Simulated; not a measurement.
**Molecular dynamics of PH$_{3}$O (part 1 of 4)**

- system: PH$_{3}$O, SMILES OP
- method: RKS BLYP-D4/def2-SVP

It belongs to a series of runs on one base structure; here: dynamics from the start. Figures and captions count atoms from 1; the log counts them from 0 in places.

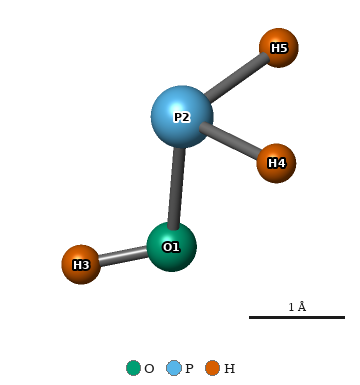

The input geometry (ball-and-stick view, seen at a tilt; atoms are numbered from 1 in the order of the input). Bond lengths as drawn: H–O 0.98 Å, H–P 1.45 Å and O–P 1.70 Å.

**Key numbers**

```tsv
quantity	value
outcome	finished
mean temperature over the second half	331 K
trajectory	266 steps, 66.5 fs
ensemble	nvt_nose_hoover
temperature in the input	500.0 K
time step	0.25 fs
potential energy (last step)	−11379.1180 eV
mean-field energy (last step)	−11378.9984 eV
largest force (length of the vector) (last step)	1.853 eV/Å
hardware	1 thread of Arm Neoverse V1, 24 GiB of memory available, shared host
wall time	3.1 min
peak memory	0.089 GiB
```

**Notes**

So short a trajectory is not equilibrated. The temperature stays far from the 500 K of the thermostat over the second half: the run isn't equilibrated.

**Input file**
```yaml
crystal:
  periodic: [false, false, false]
  atoms:
    - { symbol: O, position_ang: [0.349465, -0.585692, 0.834715] }
    - { symbol: P, position_ang: [0.085674, 0.200535, -0.651143] }
    - { symbol: H, position_ang: [1.148787, -1.1362, 0.725608] }
    - { symbol: H, position_ang: [-1.327616, -0.077562, -0.804649] }
    - { symbol: H, position_ang: [-0.20641, 1.525219, -0.14593] }
basis:
  gaussian: { orbitals: def2-SVP }
hamiltonian:
  xc: blyp
  dispersion: d4
md:
  timestep: 0.25
  n_steps: 266
  ensemble: nvt_nose_hoover
  temperature: 500.0
  initial_velocities: maxwell_boltzmann
  seed: 144663
  nose_hoover: { tau: 50.0, chain_length: 5 }
```

Launch command:
```bash
dft run input.yaml --threads 1 --pin off --max-ram 2048MiB --backend cpu --events-out ev --progress --plain --runs-dir out
```

**What the program printed**
```
Engine: dft, aarch64-unknown-linux-gnu
Functional definition: BLYP
  parameter beta = 0.0042
  parameter a = 0.04918
  parameter b = 0.132
  parameter c = 0.2533
  parameter d = 0.349
  exchange = b88_x(beta = beta)
  correlation = lyp_c(a = a, b = b, c = c, d = d)
524 factors; their error is unknown
mean field evaluation 1: about -11374.5593 eV, gradient 5.1e1 eV
mean field evaluation 2: about -11334.9761 eV, gradient 1.4e2 eV
mean field evaluation 4: about -11379.1349 eV, gradient 6.0e0 eV
mean field evaluation 8: about -11379.2601 eV, gradient 5.5e-2 eV
mean field -11379.24788429 eV, -418.1796466163 hartree, gradient 4.9e-5 eV, S^2 0.000000; 0 other end points of the search recorded, 0 dependent functions left out
the calculation of the forces begins
reference -11379.24810862 eV, -418.1796548602 hartree; 13, 13 occupied and 34, 34 virtual orbitals, 524 factors
md step     0: t =     0.00 fs  T =   500.0 K  F+E_penalty+E_count = -11379.36751722 eV  E_kin = 0.193890 eV  conserved = -11379.17362722 eV  (23 SCF iters)
these checks for a lower state are left out or cut short: starts, cluster_reference, orbital_swaps, neighbouring_geometries, increment
524 factors; their error is unknown
mean field evaluation 16: about -11379.2562 eV, gradient 3.6e-1 eV
mean field -11379.24708890 eV, -418.1796173866 hartree, gradient 4.9e-5 eV, S^2 0.000000; 0 other end points of the search recorded, 0 dependent functions left out
the calculation of the forces begins
reference -11379.24731344 eV, -418.1796256381 hartree; 13, 13 occupied and 34, 34 virtual orbitals, 524 factors
md step     1: t =     0.25 fs  T =   498.0 K  F+E_penalty+E_count = -11379.36673177 eV  E_kin = 0.193106 eV  conserved = -11379.17362570 eV  (24 SCF iters)
[... from here on the SCF iterations and repeated set-up lines of each step are left out, up to the last step ...]
md step     2: t =     0.50 fs  T =   492.1 K  F+E_penalty+E_count = -11379.36444570 eV  E_kin = 0.190824 eV  conserved = -11379.17362144 eV  (24 SCF iters)
md step     3: t =     0.75 fs  T =   482.5 K  F+E_penalty+E_count = -11379.36072557 eV  E_kin = 0.187111 eV  conserved = -11379.17361476 eV  (24 SCF iters)
md step     4: t =     1.00 fs  T =   469.5 K  F+E_penalty+E_count = -11379.35567686 eV  E_kin = 0.182072 eV  conserved = -11379.17360599 eV  (24 SCF iters)
md step     5: t =     1.25 fs  T =   453.5 K  F+E_penalty+E_count = -11379.34943783 eV  E_kin = 0.175844 eV  conserved = -11379.17359562 eV  (24 SCF iters)
md step     6: t =     1.50 fs  T =   434.8 K  F+E_penalty+E_count = -11379.34217245 eV  E_kin = 0.168592 eV  conserved = -11379.17358410 eV  (24 SCF iters)
md step     7: t =     1.75 fs  T =   413.9 K  F+E_penalty+E_count = -11379.33406331 eV  E_kin = 0.160498 eV  conserved = -11379.17357187 eV  (25 SCF iters)
md step     8: t =     2.00 fs  T =   391.3 K  F+E_penalty+E_count = -11379.32530458 eV  E_kin = 0.151756 eV  conserved = -11379.17355941 eV  (25 SCF iters)
md step     9: t =     2.25 fs  T =   367.6 K  F+E_penalty+E_count = -11379.31609552 eV  E_kin = 0.142564 eV  conserved = -11379.17354728 eV  (25 SCF iters)
md step    10: t =     2.50 fs  T =   343.3 K  F+E_penalty+E_count = -11379.30663359 eV  E_kin = 0.133121 eV  conserved = -11379.17353528 eV  (26 SCF iters)
md step    11: t =     2.75 fs  T =   318.8 K  F+E_penalty+E_count = -11379.29711071 eV  E_kin = 0.123618 eV  conserved = -11379.17352397 eV  (26 SCF iters)
md step    12: t =     3.00 fs  T =   294.6 K  F+E_penalty+E_count = -11379.28770765 eV  E_kin = 0.114235 eV  conserved = -11379.17351358 eV  (26 SCF iters)
md step    13: t =     3.25 fs  T =   271.1 K  F+E_penalty+E_count = -11379.27859065 eV  E_kin = 0.105139 eV  conserved = -11379.17350430 eV  (22 SCF iters)
md step    14: t =     3.50 fs  T =   248.8 K  F+E_penalty+E_count = -11379.26990847 eV  E_kin = 0.096478 eV  conserved = -11379.17349624 eV  (22 SCF iters)
md step    15: t =     3.75 fs  T =   227.9 K  F+E_penalty+E_count = -11379.26179016 eV  E_kin = 0.088380 eV  conserved = -11379.17348952 eV  (21 SCF iters)
md step    16: t =     4.00 fs  T =   208.8 K  F+E_penalty+E_count = -11379.25434342 eV  E_kin = 0.080954 eV  conserved = -11379.17348419 eV  (21 SCF iters)
md step    17: t =     4.25 fs  T =   191.6 K  F+E_penalty+E_count = -11379.24765344 eV  E_kin = 0.074284 eV  conserved = -11379.17348032 eV  (22 SCF iters)
md step    18: t =     4.50 fs  T =   176.5 K  F+E_penalty+E_count = -11379.24178217 eV  E_kin = 0.068432 eV  conserved = -11379.17347791 eV  (22 SCF iters)
md step    19: t =     4.75 fs  T =   163.6 K  F+E_penalty+E_count = -11379.23676792 eV  E_kin = 0.063437 eV  conserved = -11379.17347698 eV  (25 SCF iters)
md step    20: t =     5.00 fs  T =   153.0 K  F+E_penalty+E_count = -11379.23262528 eV  E_kin = 0.059312 eV  conserved = -11379.17347752 eV  (22 SCF iters)
md step    21: t =     5.25 fs  T =   144.5 K  F+E_penalty+E_count = -11379.22934532 eV  E_kin = 0.056050 eV  conserved = -11379.17347950 eV  (22 SCF iters)
md step    22: t =     5.50 fs  T =   138.3 K  F+E_penalty+E_count = -11379.22689610 eV  E_kin = 0.053618 eV  conserved = -11379.17348289 eV  (22 SCF iters)
md step    23: t =     5.75 fs  T =   134.0 K  F+E_penalty+E_count = -11379.22522349 eV  E_kin = 0.051963 eV  conserved = -11379.17348760 eV  (22 SCF iters)
md step    24: t =     6.00 fs  T =   131.5 K  F+E_penalty+E_count = -11379.22425252 eV  E_kin = 0.051009 eV  conserved = -11379.17349354 eV  (22 SCF iters)
md step    25: t =     6.25 fs  T =   130.6 K  F+E_penalty+E_count = -11379.22388914 eV  E_kin = 0.050663 eV  conserved = -11379.17350057 eV  (22 SCF iters)
md step    26: t =     6.50 fs  T =   131.0 K  F+E_penalty+E_count = -11379.22402258 eV  E_kin = 0.050815 eV  conserved = -11379.17350847 eV  (21 SCF iters)
md step    27: t =     6.75 fs  T =   132.4 K  F+E_penalty+E_count = -11379.22452842 eV  E_kin = 0.051341 eV  conserved = -11379.17351681 eV  (21 SCF iters)
md step    28: t =     7.00 fs  T =   134.4 K  F+E_penalty+E_count = -11379.22527327 eV  E_kin = 0.052108 eV  conserved = -11379.17352580 eV  (24 SCF iters)
md step    29: t =     7.25 fs  T =   136.6 K  F+E_penalty+E_count = -11379.22611820 eV  E_kin = 0.052978 eV  conserved = -11379.17353482 eV  (25 SCF iters)
md step    30: t =     7.50 fs  T =   138.8 K  F+E_penalty+E_count = -11379.22692526 eV  E_kin = 0.053812 eV  conserved = -11379.17354348 eV  (25 SCF iters)
md step    31: t =     7.75 fs  T =   140.5 K  F+E_penalty+E_count = -11379.22756369 eV  E_kin = 0.054481 eV  conserved = -11379.17355134 eV  (25 SCF iters)
md step    32: t =     8.00 fs  T =   141.5 K  F+E_penalty+E_count = -11379.22791687 eV  E_kin = 0.054868 eV  conserved = -11379.17355787 eV  (24 SCF iters)
md step    33: t =     8.25 fs  T =   141.5 K  F+E_penalty+E_count = -11379.22788997 eV  E_kin = 0.054879 eV  conserved = -11379.17356277 eV  (25 SCF iters)
md step    34: t =     8.50 fs  T =   140.4 K  F+E_penalty+E_count = -11379.22741688 eV  E_kin = 0.054448 eV  conserved = -11379.17356537 eV  (25 SCF iters)
md step    35: t =     8.75 fs  T =   138.1 K  F+E_penalty+E_count = -11379.22646776 eV  E_kin = 0.053545 eV  conserved = -11379.17356536 eV  (25 SCF iters)
md step    36: t =     9.00 fs  T =   134.6 K  F+E_penalty+E_count = -11379.22505467 eV  E_kin = 0.052182 eV  conserved = -11379.17356244 eV  (25 SCF iters)
md step    37: t =     9.25 fs  T =   130.0 K  F+E_penalty+E_count = -11379.22323590 eV  E_kin = 0.050417 eV  conserved = -11379.17355650 eV  (24 SCF iters)
md step    38: t =     9.50 fs  T =   124.7 K  F+E_penalty+E_count = -11379.22111763 eV  E_kin = 0.048356 eV  conserved = -11379.17354753 eV  (25 SCF iters)
md step    39: t =     9.75 fs  T =   119.0 K  F+E_penalty+E_count = -11379.21885290 eV  E_kin = 0.046150 eV  conserved = -11379.17353585 eV  (23 SCF iters)
md step    40: t =    10.00 fs  T =   113.5 K  F+E_penalty+E_count = -11379.21663666 eV  E_kin = 0.043995 eV  conserved = -11379.17352197 eV  (25 SCF iters)
md step    41: t =    10.25 fs  T =   108.6 K  F+E_penalty+E_count = -11379.21469706 eV  E_kin = 0.042117 eV  conserved = -11379.17350667 eV  (26 SCF iters)
md step    42: t =    10.50 fs  T =   105.1 K  F+E_penalty+E_count = -11379.21328306 eV  E_kin = 0.040766 eV  conserved = -11379.17349095 eV  (21 SCF iters)
md step    43: t =    10.75 fs  T =   103.6 K  F+E_penalty+E_count = -11379.21264851 eV  E_kin = 0.040193 eV  conserved = -11379.17347593 eV  (22 SCF iters)
md step    44: t =    11.00 fs  T =   104.8 K  F+E_penalty+E_count = -11379.21303424 eV  E_kin = 0.040641 eV  conserved = -11379.17346290 eV  (21 SCF iters)
md step    45: t =    11.25 fs  T =   109.1 K  F+E_penalty+E_count = -11379.21464877 eV  E_kin = 0.042317 eV  conserved = -11379.17345299 eV  (22 SCF iters)
md step    46: t =    11.50 fs  T =   117.0 K  F+E_penalty+E_count = -11379.21765011 eV  E_kin = 0.045381 eV  conserved = -11379.17344723 eV  (21 SCF iters)
md step    47: t =    11.75 fs  T =   128.7 K  F+E_penalty+E_count = -11379.22213000 eV  E_kin = 0.049925 eV  conserved = -11379.17344636 eV  (22 SCF iters)
md step    48: t =    12.00 fs  T =   144.3 K  F+E_penalty+E_count = -11379.22810246 eV  E_kin = 0.055965 eV  conserved = -11379.17345076 eV  (21 SCF iters)
md step    49: t =    12.25 fs  T =   163.6 K  F+E_penalty+E_count = -11379.23549798 eV  E_kin = 0.063435 eV  conserved = -11379.17346038 eV  (21 SCF iters)
md step    50: t =    12.50 fs  T =   186.1 K  F+E_penalty+E_count = -11379.24416423 eV  E_kin = 0.072184 eV  conserved = -11379.17347476 eV  (21 SCF iters)
md step    51: t =    12.75 fs  T =   211.4 K  F+E_penalty+E_count = -11379.25387314 eV  E_kin = 0.081988 eV  conserved = -11379.17349306 eV  (22 SCF iters)
md step    52: t =    13.00 fs  T =   238.7 K  F+E_penalty+E_count = -11379.26433396 eV  E_kin = 0.092559 eV  conserved = -11379.17351405 eV  (25 SCF iters)
md step    53: t =    13.25 fs  T =   267.1 K  F+E_penalty+E_count = -11379.27521117 eV  E_kin = 0.103564 eV  conserved = -11379.17353658 eV  (24 SCF iters)
md step    54: t =    13.50 fs  T =   295.6 K  F+E_penalty+E_count = -11379.28614446 eV  E_kin = 0.114644 eV  conserved = -11379.17355920 eV  (23 SCF iters)
md step    55: t =    13.75 fs  T =   323.5 K  F+E_penalty+E_count = -11379.29677049 eV  E_kin = 0.125438 eV  conserved = -11379.17358060 eV  (25 SCF iters)
md step    56: t =    14.00 fs  T =   349.7 K  F+E_penalty+E_count = -11379.30674326 eV  E_kin = 0.135601 eV  conserved = -11379.17359965 eV  (24 SCF iters)
md step    57: t =    14.25 fs  T =   373.5 K  F+E_penalty+E_count = -11379.31575197 eV  E_kin = 0.144820 eV  conserved = -11379.17361547 eV  (23 SCF iters)
md step    58: t =    14.50 fs  T =   394.1 K  F+E_penalty+E_count = -11379.32353523 eV  E_kin = 0.152834 eV  conserved = -11379.17362745 eV  (25 SCF iters)
md step    59: t =    14.75 fs  T =   411.2 K  F+E_penalty+E_count = -11379.32989097 eV  E_kin = 0.159438 eV  conserved = -11379.17363527 eV  (24 SCF iters)
md step    60: t =    15.00 fs  T =   424.2 K  F+E_penalty+E_count = -11379.33468170 eV  E_kin = 0.164493 eV  conserved = -11379.17363891 eV  (24 SCF iters)
md step    61: t =    15.25 fs  T =   433.0 K  F+E_penalty+E_count = -11379.33783575 eV  E_kin = 0.167924 eV  conserved = -11379.17363854 eV  (23 SCF iters)
md step    62: t =    15.50 fs  T =   437.7 K  F+E_penalty+E_count = -11379.33934467 eV  E_kin = 0.169720 eV  conserved = -11379.17363455 eV  (24 SCF iters)
md step    63: t =    15.75 fs  T =   438.2 K  F+E_penalty+E_count = -11379.33925791 eV  E_kin = 0.169926 eV  conserved = -11379.17362749 eV  (24 SCF iters)
md step    64: t =    16.00 fs  T =   434.9 K  F+E_penalty+E_count = -11379.33767517 eV  E_kin = 0.168639 eV  conserved = -11379.17361786 eV  (24 SCF iters)
md step    65: t =    16.25 fs  T =   428.1 K  F+E_penalty+E_count = -11379.33473785 eV  E_kin = 0.165997 eV  conserved = -11379.17360620 eV  (24 SCF iters)
md step    66: t =    16.50 fs  T =   418.2 K  F+E_penalty+E_count = -11379.33061999 eV  E_kin = 0.162173 eV  conserved = -11379.17359325 eV  (24 SCF iters)
md step    67: t =    16.75 fs  T =   405.8 K  F+E_penalty+E_count = -11379.32551855 eV  E_kin = 0.157360 eV  conserved = -11379.17357946 eV  (25 SCF iters)
md step    68: t =    17.00 fs  T =   391.4 K  F+E_penalty+E_count = -11379.31964517 eV  E_kin = 0.151769 eV  conserved = -11379.17356536 eV  (24 SCF iters)
md step    69: t =    17.25 fs  T =   375.5 K  F+E_penalty+E_count = -11379.31321833 eV  E_kin = 0.145615 eV  conserved = -11379.17355168 eV  (24 SCF iters)
md step    70: t =    17.50 fs  T =   358.8 K  F+E_penalty+E_count = -11379.30645509 eV  E_kin = 0.139116 eV  conserved = -11379.17353808 eV  (24 SCF iters)
md step    71: t =    17.75 fs  T =   341.6 K  F+E_penalty+E_count = -11379.29956727 eV  E_kin = 0.132483 eV  conserved = -11379.17352539 eV  (23 SCF iters)
md step    72: t =    18.00 fs  T =   324.7 K  F+E_penalty+E_count = -11379.29275457 eV  E_kin = 0.125914 eV  conserved = -11379.17351374 eV  (23 SCF iters)
md step    73: t =    18.25 fs  T =   308.4 K  F+E_penalty+E_count = -11379.28620107 eV  E_kin = 0.119594 eV  conserved = -11379.17350333 eV  (21 SCF iters)
md step    74: t =    18.50 fs  T =   293.2 K  F+E_penalty+E_count = -11379.28007174 eV  E_kin = 0.113688 eV  conserved = -11379.17349433 eV  (22 SCF iters)
md step    75: t =    18.75 fs  T =   279.4 K  F+E_penalty+E_count = -11379.27450935 eV  E_kin = 0.108340 eV  conserved = -11379.17348662 eV  (22 SCF iters)
md step    76: t =    19.00 fs  T =   267.3 K  F+E_penalty+E_count = -11379.26963325 eV  E_kin = 0.103670 eV  conserved = -11379.17348079 eV  (21 SCF iters)
md step    77: t =    19.25 fs  T =   257.3 K  F+E_penalty+E_count = -11379.26553604 eV  E_kin = 0.099772 eV  conserved = -11379.17347667 eV  (22 SCF iters)
md step    78: t =    19.50 fs  T =   249.4 K  F+E_penalty+E_count = -11379.26228323 eV  E_kin = 0.096713 eV  conserved = -11379.17347432 eV  (22 SCF iters)
md step    79: t =    19.75 fs  T =   243.8 K  F+E_penalty+E_count = -11379.25991192 eV  E_kin = 0.094531 eV  conserved = -11379.17347378 eV  (22 SCF iters)
md step    80: t =    20.00 fs  T =   240.4 K  F+E_penalty+E_count = -11379.25843021 eV  E_kin = 0.093235 eV  conserved = -11379.17347506 eV  (21 SCF iters)
md step    81: t =    20.25 fs  T =   239.3 K  F+E_penalty+E_count = -11379.25781693 eV  E_kin = 0.092808 eV  conserved = -11379.17347814 eV  (21 SCF iters)
md step    82: t =    20.50 fs  T =   240.3 K  F+E_penalty+E_count = -11379.25802221 eV  E_kin = 0.093200 eV  conserved = -11379.17348322 eV  (22 SCF iters)
md step    83: t =    20.75 fs  T =   243.3 K  F+E_penalty+E_count = -11379.25896727 eV  E_kin = 0.094334 eV  conserved = -11379.17348973 eV  (22 SCF iters)
md step    84: t =    21.00 fs  T =   247.8 K  F+E_penalty+E_count = -11379.26054734 eV  E_kin = 0.096108 eV  conserved = -11379.17349779 eV  (24 SCF iters)
md step    85: t =    21.25 fs  T =   253.7 K  F+E_penalty+E_count = -11379.26263276 eV  E_kin = 0.098393 eV  conserved = -11379.17350718 eV  (25 SCF iters)
md step    86: t =    21.50 fs  T =   260.6 K  F+E_penalty+E_count = -11379.26507235 eV  E_kin = 0.101040 eV  conserved = -11379.17351778 eV  (24 SCF iters)
md step    87: t =    21.75 fs  T =   267.9 K  F+E_penalty+E_count = -11379.26769688 eV  E_kin = 0.103879 eV  conserved = -11379.17352925 eV  (24 SCF iters)
md step    88: t =    22.00 fs  T =   275.2 K  F+E_penalty+E_count = -11379.27032354 eV  E_kin = 0.106729 eV  conserved = -11379.17354097 eV  (24 SCF iters)
md step    89: t =    22.25 fs  T =   282.1 K  F+E_penalty+E_count = -11379.27276271 eV  E_kin = 0.109400 eV  conserved = -11379.17355314 eV  (23 SCF iters)
md step    90: t =    22.50 fs  T =   288.1 K  F+E_penalty+E_count = -11379.27482266 eV  E_kin = 0.111701 eV  conserved = -11379.17356500 eV  (23 SCF iters)
md step    91: t =    22.75 fs  T =   292.6 K  F+E_penalty+E_count = -11379.27631807 eV  E_kin = 0.113446 eV  conserved = -11379.17357604 eV  (24 SCF iters)
md step    92: t =    23.00 fs  T =   295.2 K  F+E_penalty+E_count = -11379.27707785 eV  E_kin = 0.114463 eV  conserved = -11379.17358573 eV  (23 SCF iters)
md step    93: t =    23.25 fs  T =   295.5 K  F+E_penalty+E_count = -11379.27695400 eV  E_kin = 0.114602 eV  conserved = -11379.17359350 eV  (24 SCF iters)
md step    94: t =    23.50 fs  T =   293.3 K  F+E_penalty+E_count = -11379.27583060 eV  E_kin = 0.113746 eV  conserved = -11379.17359873 eV  (23 SCF iters)
md step    95: t =    23.75 fs  T =   288.4 K  F+E_penalty+E_count = -11379.27363293 eV  E_kin = 0.111819 eV  conserved = -11379.17360090 eV  (23 SCF iters)
md step    96: t =    24.00 fs  T =   280.6 K  F+E_penalty+E_count = -11379.27033587 eV  E_kin = 0.108792 eV  conserved = -11379.17359953 eV  (23 SCF iters)
md step    97: t =    24.25 fs  T =   270.0 K  F+E_penalty+E_count = -11379.26597094 eV  E_kin = 0.104696 eV  conserved = -11379.17359428 eV  (23 SCF iters)
md step    98: t =    24.50 fs  T =   256.9 K  F+E_penalty+E_count = -11379.26063126 eV  E_kin = 0.099621 eV  conserved = -11379.17358502 eV  (23 SCF iters)
md step    99: t =    24.75 fs  T =   241.7 K  F+E_penalty+E_count = -11379.25447350 eV  E_kin = 0.093721 eV  conserved = -11379.17357182 eV  (23 SCF iters)
md step   100: t =    25.00 fs  T =   224.9 K  F+E_penalty+E_count = -11379.24771594 eV  E_kin = 0.087211 eV  conserved = -11379.17355507 eV  (23 SCF iters)
md step   101: t =    25.25 fs  T =   207.2 K  F+E_penalty+E_count = -11379.24063205 eV  E_kin = 0.080364 eV  conserved = -11379.17353548 eV  (24 SCF iters)
md step   102: t =    25.50 fs  T =   189.5 K  F+E_penalty+E_count = -11379.23353912 eV  E_kin = 0.073495 eV  conserved = -11379.17351405 eV  (23 SCF iters)
md step   103: t =    25.75 fs  T =   172.6 K  F+E_penalty+E_count = -11379.22678221 eV  E_kin = 0.066947 eV  conserved = -11379.17349207 eV  (23 SCF iters)
md step   104: t =    26.00 fs  T =   157.5 K  F+E_penalty+E_count = -11379.22071384 eV  E_kin = 0.061072 eV  conserved = -11379.17347100 eV  (24 SCF iters)
md step   105: t =    26.25 fs  T =   145.0 K  F+E_penalty+E_count = -11379.21567099 eV  E_kin = 0.056209 eV  conserved = -11379.17345238 eV  (23 SCF iters)
md step   106: t =    26.50 fs  T =   135.8 K  F+E_penalty+E_count = -11379.21195104 eV  E_kin = 0.052655 eV  conserved = -11379.17343768 eV  (21 SCF iters)
md step   107: t =    26.75 fs  T =   130.6 K  F+E_penalty+E_count = -11379.20978892 eV  E_kin = 0.050649 eV  conserved = -11379.17342812 eV  (23 SCF iters)
md step   108: t =    27.00 fs  T =   129.8 K  F+E_penalty+E_count = -11379.20933793 eV  E_kin = 0.050346 eV  conserved = -11379.17342456 eV  (22 SCF iters)
md step   109: t =    27.25 fs  T =   133.6 K  F+E_penalty+E_count = -11379.21065617 eV  E_kin = 0.051811 eV  conserved = -11379.17342740 eV  (21 SCF iters)
md step   110: t =    27.50 fs  T =   141.8 K  F+E_penalty+E_count = -11379.21370041 eV  E_kin = 0.055004 eV  conserved = -11379.17343647 eV  (21 SCF iters)
md step   111: t =    27.75 fs  T =   154.2 K  F+E_penalty+E_count = -11379.21832789 eV  E_kin = 0.059789 eV  conserved = -11379.17345115 eV  (21 SCF iters)
md step   112: t =    28.00 fs  T =   170.0 K  F+E_penalty+E_count = -11379.22430615 eV  E_kin = 0.065939 eV  conserved = -11379.17347033 eV  (23 SCF iters)
md step   113: t =    28.25 fs  T =   188.7 K  F+E_penalty+E_count = -11379.23132967 eV  E_kin = 0.073155 eV  conserved = -11379.17349260 eV  (24 SCF iters)
md step   114: t =    28.50 fs  T =   209.1 K  F+E_penalty+E_count = -11379.23904153 eV  E_kin = 0.081084 eV  conserved = -11379.17351639 eV  (23 SCF iters)
md step   115: t =    28.75 fs  T =   230.4 K  F+E_penalty+E_count = -11379.24705782 eV  E_kin = 0.089345 eV  conserved = -11379.17354011 eV  (23 SCF iters)
md step   116: t =    29.00 fs  T =   251.6 K  F+E_penalty+E_count = -11379.25499243 eV  E_kin = 0.097556 eV  conserved = -11379.17356230 eV  (24 SCF iters)
md step   117: t =    29.25 fs  T =   271.7 K  F+E_penalty+E_count = -11379.26248009 eV  E_kin = 0.105351 eV  conserved = -11379.17358174 eV  (23 SCF iters)
md step   118: t =    29.50 fs  T =   289.9 K  F+E_penalty+E_count = -11379.26919583 eV  E_kin = 0.112406 eV  conserved = -11379.17359750 eV  (24 SCF iters)
```
